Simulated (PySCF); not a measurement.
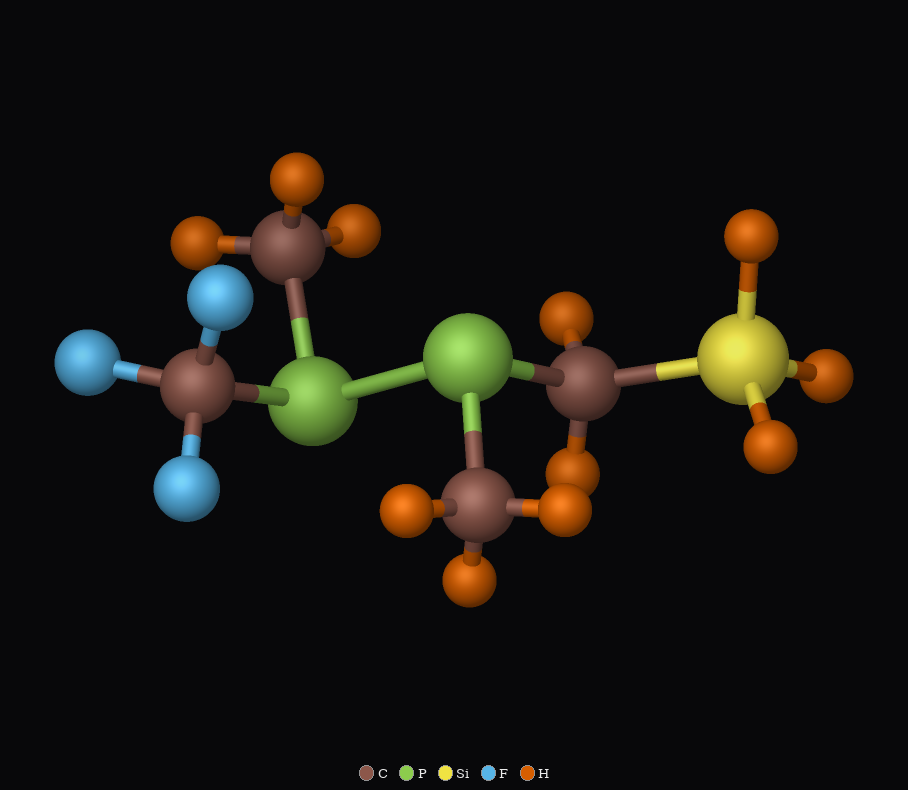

The computed structure is the end point of a GFN2-xTB optimisation. No frequency run is at hand to confirm it as a minimum. Properties computed with PBE0/pcSseg-1, gas phase (PySCF 2.14.0).

What is the HOMO energy (Kohn–Sham orbital)?

−6.70 eV.

Give the HOMO–LUMO gap at this level.

6.25 eV.

What is the dipole moment?

2.44 D.

The geometry is semi-empirical. Around P, Si such bond lengths and angles can be off by a tenth of an ångström or more and by several degrees, and values that hang on the shape move with them.

Timing: the PBE0/pcSseg-1 NMR shielding run behind this (21 atoms in its input) took 2 min on one thread of Arm Neoverse N1, with a peak memory of 1.2 GiB. The host was shared with other jobs, which can slow a run.
